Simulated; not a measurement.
Run report: C2H5F2In, molecular dynamics (part 2 of 2)

C2H5F2In; RKS PBE-d3bj/def2-SVP. The geometry comes from this level: PBE0-D4/def2-TZVP.

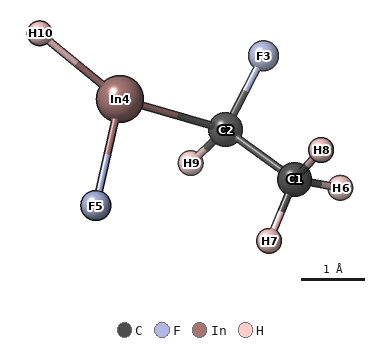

Fig. 1: The geometry at step 21 of the log (ball-and-stick view, seen at a tilt; atoms are numbered from 1 in the order of the input).

**Trajectory as extended XYZ, continued**
```
10
Properties=species:S:1:pos:R:3:forces:R:3 step=12 time_fs=6.0 energy=-12748.64250 temperature=235.6
C    -0.9910   -0.9125    0.0845    2.4185  -1.9054   0.0738
C     0.4719   -0.4680    0.4717   -1.5293   1.3769   0.1000
F     0.5215   -0.4327    1.8679    0.7009  -0.4690  -0.2417
In    0.8665    1.5457   -0.3157    0.7086   0.8075   1.3974
F     0.3566    1.3946   -2.1691   -0.5044  -0.1423  -1.7261
H    -0.9543   -1.9994    0.4902   -0.9562   1.2781  -0.1316
H    -0.9244   -1.0839   -1.0098   -0.6327   0.3922  -0.1246
H    -1.8537   -0.2679    0.4346    0.8365  -0.5650  -0.2094
H     1.3489   -0.9750   -0.0453   -0.8763  -0.5112   0.7781
H     1.5803    3.1499   -0.1121   -0.1655  -0.2619   0.0841
10
Properties=species:S:1:pos:R:3:forces:R:3 step=14 time_fs=7.0 energy=-12748.58062 temperature=195.6
C    -0.9946   -0.9126    0.0832    2.8916  -2.2804   0.5477
C     0.4774   -0.4724    0.4704   -2.1888   1.7916   0.3229
F     0.5226   -0.4343    1.8665    0.7460  -0.5078  -0.2585
In    0.8674    1.5463   -0.3166    0.7700   0.8515   1.5254
F     0.3515    1.3890   -2.1623   -0.5561  -0.1609  -1.8675
H    -0.9466   -2.0038    0.5009   -1.0041   1.4401  -0.1989
H    -0.9317   -1.0950   -0.9922   -0.5923   0.3105  -0.6835
H    -1.8477   -0.2786    0.4238    0.5032  -0.2890  -0.0291
H     1.3394   -0.9525   -0.0485   -0.3866  -0.8746   0.5476
H     1.5956    3.1503   -0.1324   -0.1830  -0.2811   0.0939
10
Properties=species:S:1:pos:R:3:forces:R:3 step=15 time_fs=7.5 energy=-12748.56145 temperature=156.8
C    -0.9960   -0.9135    0.0825    3.1116  -2.3754   0.7306
C     0.4793   -0.4742    0.4693   -2.5231   1.9887   0.4672
F     0.5230   -0.4355    1.8656    0.7571  -0.5186  -0.2665
In    0.8679    1.5468   -0.3170    0.7877   0.8521   1.5693
F     0.3493    1.3864   -2.1598   -0.5761  -0.1681  -1.9184
H    -0.9462   -2.0014    0.5067   -1.0064   1.4189  -0.2109
H    -0.9381   -1.0986   -0.9851   -0.5608   0.2559  -0.9407
H    -1.8433   -0.2848    0.4183    0.3017  -0.1172   0.0747
H     1.3335   -0.9436   -0.0473   -0.1065  -1.0588   0.3951
H     1.6015    3.1494   -0.1410   -0.1852  -0.2774   0.0995
10
Properties=species:S:1:pos:R:3:forces:R:3 step=16 time_fs=8.0 energy=-12748.55764 temperature=161.8
C    -0.9967   -0.9150    0.0818    3.3030  -2.3962   0.8291
C     0.4805   -0.4752    0.4684   -2.8173   2.1523   0.5898
F     0.5236   -0.4366    1.8645    0.7579  -0.5246  -0.2614
In    0.8685    1.5474   -0.3174    0.7973   0.8322   1.6045
F     0.3471    1.3840   -2.1575   -0.5942  -0.1748  -1.9624
H    -0.9478   -1.9951    0.5130   -0.9926   1.3139  -0.2079
H    -0.9461   -1.1002   -0.9806   -0.5240   0.2016  -1.1227
H    -1.8383   -0.2923    0.4137    0.0873   0.0724   0.1810
H     1.3267   -0.9385   -0.0450    0.1625  -1.2177   0.2433
H     1.6056    3.1472   -0.1491   -0.1800  -0.2590   0.1067
10
Properties=species:S:1:pos:R:3:forces:R:3 step=18 time_fs=9.0 energy=-12748.58235 temperature=208.4
C    -0.9959   -0.9188    0.0800    3.5765  -2.1606   0.8319
C     0.4822   -0.4754    0.4660   -3.3285   2.4064   0.8273
F     0.5253   -0.4393    1.8618    0.7420  -0.5205  -0.2373
In    0.8696    1.5484   -0.3182    0.7996   0.7410   1.6349
F     0.3427    1.3788   -2.1539   -0.6246  -0.1872  -2.0222
H    -0.9585   -1.9701    0.5284   -0.9135   0.8404  -0.1312
H    -0.9610   -1.1013   -0.9770   -0.4586   0.0988  -1.3299
H    -1.8248   -0.3045    0.4063   -0.3355   0.4579   0.3637
H     1.3109   -0.9371   -0.0379    0.6934  -1.4960  -0.0659
H     1.6112    3.1379   -0.1684   -0.1508  -0.1803   0.1287
10
Properties=species:S:1:pos:R:3:forces:R:3 step=20 time_fs=10.0 energy=-12748.65452 temperature=297.5
C    -0.9910   -0.9241    0.0788    3.4120  -1.4307   0.4768
C     0.4824   -0.4732    0.4631   -3.5065   2.4576   0.9042
F     0.5270   -0.4417    1.8584    0.7042  -0.4990  -0.1962
In    0.8706    1.5495   -0.3189    0.7769   0.5704   1.6161
F     0.3378    1.3729   -2.1515   -0.6456  -0.1946  -2.0434
H    -0.9744   -1.9361    0.5443   -0.7967   0.0683   0.0785
H    -0.9798   -1.1045   -0.9831   -0.3903   0.0626  -1.1375
H    -1.8132   -0.3090    0.4071   -0.4490   0.6120   0.3879
H     1.2970   -0.9491   -0.0309    0.9909  -1.6051  -0.2420
H     1.6173    3.1209   -0.1884   -0.0959  -0.0414   0.1557
10
Properties=species:S:1:pos:R:3:forces:R:3 step=21 time_fs=10.5 energy=-12748.70726 temperature=306.3
C    -0.9872   -0.9271    0.0784    3.0996  -0.8638   0.2248
C     0.4817   -0.4708    0.4618   -3.3677   2.3345   0.8095
F     0.5280   -0.4428    1.8563    0.6803  -0.4811  -0.1545
In    0.8711    1.5500   -0.3193    0.7515   0.4624   1.5851
F     0.3349    1.3697   -2.1510   -0.6499  -0.1957  -2.0338
H    -0.9835   -1.9188    0.5512   -0.7342  -0.3856   0.2352
H    -0.9889   -1.1077   -0.9888   -0.3544   0.0731  -0.9259
H    -1.8112   -0.3077    0.4109   -0.3135   0.5380   0.3068
H     1.2922   -0.9605   -0.0294    0.9464  -1.5303  -0.2160
H     1.6197    3.1103   -0.1974   -0.0580   0.0483   0.1687
10
Properties=species:S:1:pos:R:3:forces:R:3 step=22 time_fs=11.0 energy=-12748.76016 temperature=319.6
C    -0.9830   -0.9301    0.0784    2.7297  -0.2685  -0.0607
C     0.4804   -0.4679    0.4607   -3.0745   2.1044   0.6375
F     0.5292   -0.4436    1.8541    0.6541  -0.4596  -0.1062
In    0.8715    1.5503   -0.3198    0.7228   0.3488   1.5447
F     0.3318    1.3666   -2.1508   -0.6517  -0.1953  -2.0157
H    -0.9930   -1.9035    0.5570   -0.6780  -0.8290   0.4057
H    -0.9966   -1.1109   -0.9952   -0.3181   0.0935  -0.6785
H    -1.8105   -0.3051    0.4151   -0.1281   0.4190   0.2017
H     1.2897   -0.9756   -0.0291    0.7617  -1.3546  -0.1098
H     1.6225    3.0992   -0.2062   -0.0178   0.1413   0.1813
10
Properties=species:S:1:pos:R:3:forces:R:3 step=24 time_fs=12.0 energy=-12748.85484 temperature=371.8
C    -0.9733   -0.9356    0.0784    1.8378   0.6993  -0.6029
C     0.4762   -0.4613    0.4595   -2.1211   1.3556   0.1186
F     0.5319   -0.4444    1.8502    0.5851  -0.4031   0.0031
In    0.8722    1.5510   -0.3206    0.6348   0.0733   1.4333
F     0.3254    1.3617   -2.1514   -0.6449  -0.1898  -1.9480
H    -1.0161   -1.8819    0.5718   -0.5650  -1.4213   0.6227
H    -1.0107   -1.1176   -1.0132   -0.2335   0.1642  -0.0266
H    -1.8125   -0.2969    0.4279    0.3498   0.0900  -0.0765
H     1.2922   -1.0163   -0.0297    0.0720  -0.7329   0.2703
H     1.6259    3.0746   -0.2206    0.0850   0.3646   0.2059
10
Properties=species:S:1:pos:R:3:forces:R:3 step=26 time_fs=13.0 energy=-12748.90963 temperature=441.3
C    -0.9637   -0.9410    0.0784    0.9873   0.8767  -0.8066
C     0.4711   -0.4539    0.4593   -1.0979   0.4127  -0.3805
F     0.5348   -0.4454    1.8470    0.4971  -0.3205   0.1128
In    0.8728    1.5516   -0.3219    0.5316  -0.2057   1.3019
F     0.3185    1.3570   -2.1533   -0.6283  -0.1783  -1.8549
H    -1.0483   -1.8794    0.5925   -0.3980  -1.2605   0.4749
H    -1.0295   -1.1245   -1.0321   -0.1092   0.2377   0.6044
H    -1.8101   -0.2874    0.4412    0.6944  -0.1644  -0.3083
H     1.3010   -1.0649   -0.0262   -0.6694   0.0165   0.6309
H     1.6279    3.0519   -0.2299    0.1923   0.5858   0.2254
10
Properties=species:S:1:pos:R:3:forces:R:3 step=27 time_fs=13.5 energy=-12748.91683 temperature=432.5
C    -0.9585   -0.9435    0.0781    0.5831   0.7415  -0.8155
C     0.4680   -0.4506    0.4591   -0.6288  -0.0506  -0.5652
F     0.5366   -0.4463    1.8456    0.4478  -0.2744   0.1569
In    0.8731    1.5517   -0.3227    0.4930  -0.3122   1.2287
F     0.3150    1.3545   -2.1547   -0.6165  -0.1701  -1.7978
H    -1.0655   -1.8834    0.6027   -0.2887  -1.0009   0.3049
H    -1.0398   -1.1264   -1.0414   -0.0335   0.2694   0.8841
H    -1.8056   -0.2837    0.4469    0.7843  -0.2400  -0.3876
H     1.3047   -1.0908   -0.0233   -0.9708   0.3763   0.7599
H     1.6316    3.0427   -0.2337    0.2301   0.6610   0.2317
10
Properties=species:S:1:pos:R:3:forces:R:3 step=28 time_fs=14.0 energy=-12748.91148 temperature=428.9
C    -0.9532   -0.9461    0.0778    0.1769   0.5359  -0.7657
C     0.4648   -0.4474    0.4586   -0.2264  -0.4787  -0.6893
F     0.5384   -0.4474    1.8442    0.4013  -0.2279   0.1867
In    0.8732    1.5518   -0.3235    0.4698  -0.3795   1.1524
F     0.3112    1.3520   -2.1563   -0.6029  -0.1606  -1.7363
H    -1.0825   -1.8899    0.6126   -0.1627  -0.6831   0.1026
H    -1.0504   -1.1273   -1.0492    0.0475   0.2883   1.1078
H    -1.8008   -0.2814    0.4512    0.8441  -0.2918  -0.4435
H     1.3060   -1.1163   -0.0207   -1.1976   0.6984   0.8498
H     1.6364    3.0362   -0.2366    0.2500   0.6989   0.2355
10
Properties=species:S:1:pos:R:3:forces:R:3 step=30 time_fs=15.0 energy=-12748.89478 temperature=426.4
C    -0.9426   -0.9511    0.0758   -0.5319  -0.0581  -0.3004
C     0.4587   -0.4417    0.4565    0.3669  -1.1996  -0.7388
F     0.5423   -0.4501    1.8418    0.3001  -0.1198   0.2213
In    0.8731    1.5521   -0.3251    0.4540  -0.4357   0.9929
F     0.3035    1.3470   -2.1599   -0.5724  -0.1409  -1.6037
H    -1.1164   -1.9092    0.6336    0.1450   0.0870  -0.3786
H    -1.0709   -1.1271   -1.0521    0.1821   0.2741   1.1940
H    -1.7846   -0.2811    0.4589    0.8146  -0.2913  -0.4931
H     1.3014   -1.1618   -0.0071   -1.4122   1.1808   0.8670
H     1.6467    3.0295   -0.2432    0.2538   0.7035   0.2394
```

The run was set up as follows.

**Input**
```yaml
crystal:
  periodic: [false, false, false]
  atoms:
    - {symbol: C, position_ang: [-0.945190, -0.923744, 0.076008]}
    - {symbol: C, position_ang: [0.419566, -0.432452, 0.485098]}
    - {symbol: F, position_ang: [0.526248, -0.427552, 1.875881]}
    - {symbol: In, position_ang: [0.865112, 1.541162, -0.310137]}
    - {symbol: F, position_ang: [0.376130, 1.420956, -2.219289]}
    - {symbol: H, position_ang: [-1.110913, -1.942102, 0.440876]}
    - {symbol: H, position_ang: [-1.022202, -0.926371, -1.014094]}
    - {symbol: H, position_ang: [-1.741219, -0.289686, 0.472330]}
    - {symbol: H, position_ang: [1.190915, -1.115183, 0.113002]}
    - {symbol: H, position_ang: [1.441554, 3.094962, 0.080325]}
basis:
  gaussian: {orbitals: def2-SVP}
hamiltonian: {xc: {name: PBE}, dispersion: d3bj}
md: {timestep: 0.5 fs, n_steps: 30, ensemble: nvt_langevin, temperature: 700, initial_velocities: maxwell_boltzmann, friction: 0.01, seed: 64}
```

Command:
```bash
dft run in.yaml --threads 4 --pin off --events-out ev --progress --plain --max-ram 10444MiB
```

**Summary**

- outcome: finished
- mean temperature over the second half: 322 K
- trajectory: 30 steps, 15 fs
- ensemble: nvt_langevin
- temperature in the input: 700 K
- time step: 0.5 fs
- potential energy (last step): −12748.8948 eV
- mean-field energy (last step): −12748.7203 eV
- dispersion energy (last step): −0.1745 eV
- SCF solution under orbital rotations (last step): stable
- largest force (length of the vector) (last step): 2.035 eV/Å
- dipole moment (last step): 1.60 D
- hardware: 4 threads of AMD EPYC, 15 GiB of memory available, shared host
- wall time: 14 s (CPU time 50 s)
- peak memory: 0.47 GiB

**Remarks**

So short a trajectory is not equilibrated. The logged temperature at the start can lie below the typed one, since it is counted over all degrees of freedom. The mean temperature stays far from the 700 K of the thermostat over the second half: the run isn't equilibrated.
